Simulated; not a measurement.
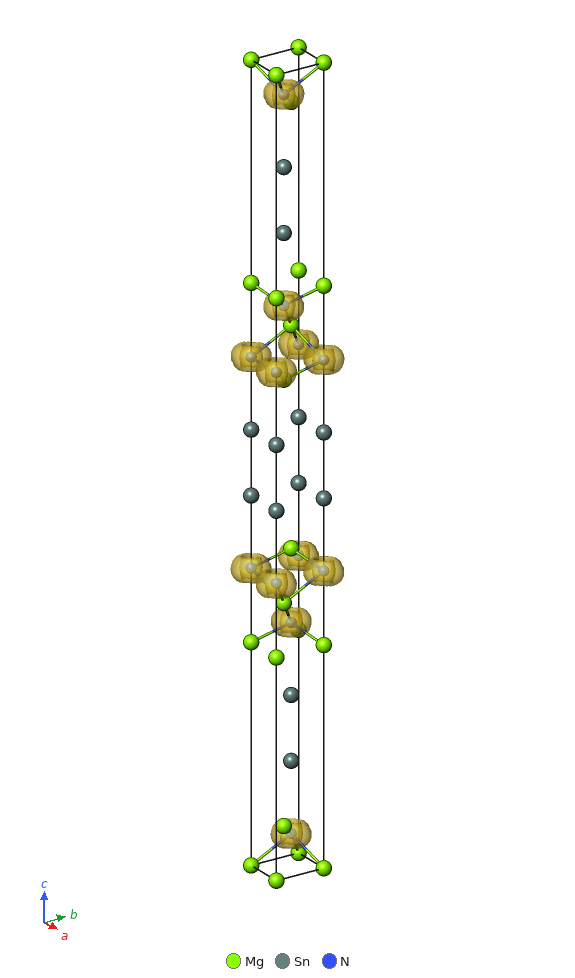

Figure. Mg₃Sn₂N₂. Isosurface of the ELF at 0.8 (yellow), seen slightly off an axis. Only the valence region is drawn (cores and ρ < 0.01 e/Å³ removed). Sticks mark near contacts.

Space group R-3m; a generated structure, not necessarily the stable one; changed on purpose from its base cell (volume × 0.94, shape and atoms relaxed); computed pressure about 4 GPa in this cell.

These are results of DFT PBE, scalar-relativistic, plane waves, PAW, not measurements.

### Describe the localisation domains.

The ELF exceeds this value in six regions wrapped around N (the valence shell of each), counted in one cell of 21 atoms. Any copies at cell faces, edges or corners count once.

Values along some short contacts:
Mg–N (2.04 Å): the ELF peaks at about 0.85 in the valence shell of N, 0.7 Å from its nucleus, and is about 0.45 at the midpoint. Sn–Sn (3.00 Å): the ELF reaches about 0.55 near the midpoint.

The PBE fixed-volume relaxation behind this (7 atoms in its input) took 4 min of wall time on one thread of Intel Xeon at 2.7 GHz, with a peak memory of 0.87 GiB. The host was shared, and the program was a development build.
